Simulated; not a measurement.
AlCl3: single-point calculation

- system: AlCl3
- method: RKS M06-2X-d3bj/STO-3G

The geometry comes from this level: PBE-D4/def2-TZVP.

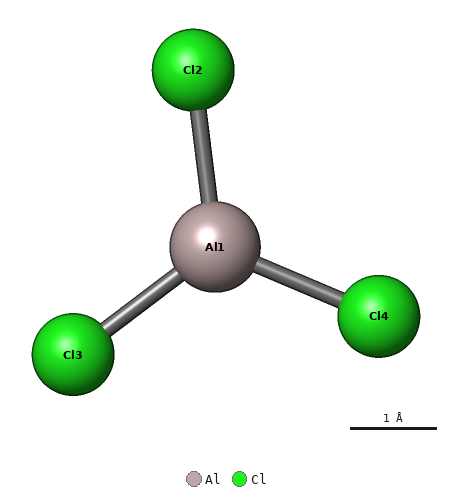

Figure 1. The input geometry (ball-and-stick view, seen on its broad side; atoms are numbered from 1 in the order of the input). Sticks mark near contacts.

Input:
```yaml
crystal:
  periodic: [false, false, false]
  atoms:
    - {symbol: Al, position_ang: [-0.000016, -0.000010, 0.000006]}
    - {symbol: Cl, position_ang: [2.084253, -0.027714, 0.013160]}
    - {symbol: Cl, position_ang: [-1.018042, 1.818900, -0.017330]}
    - {symbol: Cl, position_ang: [-1.066195, -1.791186, 0.004164]}
basis:
  gaussian: {orbitals: STO-3G}
hamiltonian: {xc: {name: M06-2X}, dispersion: d3bj}
scf: {omitted_lower_state_checks: [starts]}
output: {forces: true}
```

Hardware: 4 threads of Arm Neoverse V2, 23 GiB of memory available, shared host.

Launched with:
```bash
dft run in.yaml --threads 4 --pin off --events-out ev --progress --plain --max-ram 3916MiB
```

The program's output:
```
Error: YAML parse error: error: line 10 column 19: hamiltonian.xc: no functional is named "M06-2X"; the names, which are not case-sensitive, are SVWN5, SPW92, PBE, PBE0, PBEsol, revPBE, revPBE0, RPBE, rPW86-PBE, HSE06, wPBEh, LC-wPBE, HISS, HF, BLYP, B3LYP, B3LYP5, BHLYP, CAM-B3LYP, r2SCAN, r2SCANh, r2SCAN0, r2SCAN50, B97, wB97, wB97X, wB97X-V, B97M-V, wB97M-V, B2PLYP, B2GP-PLYP, PBE0-DH, PBE-QIDH
  --> <input>:10:19
   |
 8 | basis:
 9 |   gaussian: {orbitals: STO-3G}
10 | hamiltonian: {xc: {name: M06-2X}, dispersion: d3bj}
   |                   ^ hamiltonian.xc: no functional is named "M06-2X"; the names, which are not case-sensitive, are SVWN5, SPW92, PBE, PBE0, PBEsol, revPBE, revPBE0, RPBE, rPW86-PBE, HSE06, wPBEh, LC-wPBE, HISS, HF, BLYP, B3LYP, B3LYP5, BHLYP, CAM-B3LYP, r2SCAN, r2SCANh, r2SCAN0, r2SCAN50, B97, wB97, wB97X, wB97X-V, B97M-V, wB97M-V, B2PLYP, B2GP-PLYP, PBE0-DH, PBE-QIDH
11 | scf: {omitted_lower_state_checks: [starts]}
12 | output: {forces: true}
   |
```

Outcome:

- outcome: refused by the program

The input was spoiled on purpose: method. The program refused the input: “YAML parse error: error: line 10 column 19: hamiltonian.xc: no functional is named "M06-2X" …”

Run time: the run behind this (4 atoms in its input) lasted 0.05 s of wall time on 4 threads of Arm Neoverse V2. The machine was shared, and the program was a development build.
